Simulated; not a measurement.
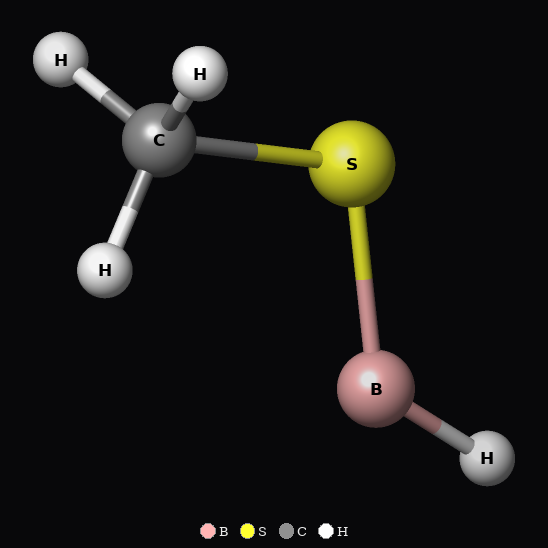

A ball-and-stick model of a molecule. Every bond is drawn as one stick, whatever its order.

Charge 0, doublet. The computed structure is the end point of a PBE0-D4/def2-TZVP optimisation. No frequency run is at hand to confirm it as a minimum.

Description:

It has 7 atoms: 1 carbon, 4 hydrogen, 1 boron and 1 sulfur (CH4BS). SMILES: `[BH]SC`. It has no ring. Among its groups: B–H bond. This geometry has Cs symmetry. It is an open-shell species. Coordination: 1 B bent; 1 S bent; 1 C tetrahedral.

The PBE0-D4/def2-TZVP relaxation behind this (7 atoms in its input) needed 80 s of wall time on 2 threads of Arm Neoverse V2. The host was shared with other jobs. The program was a development build.
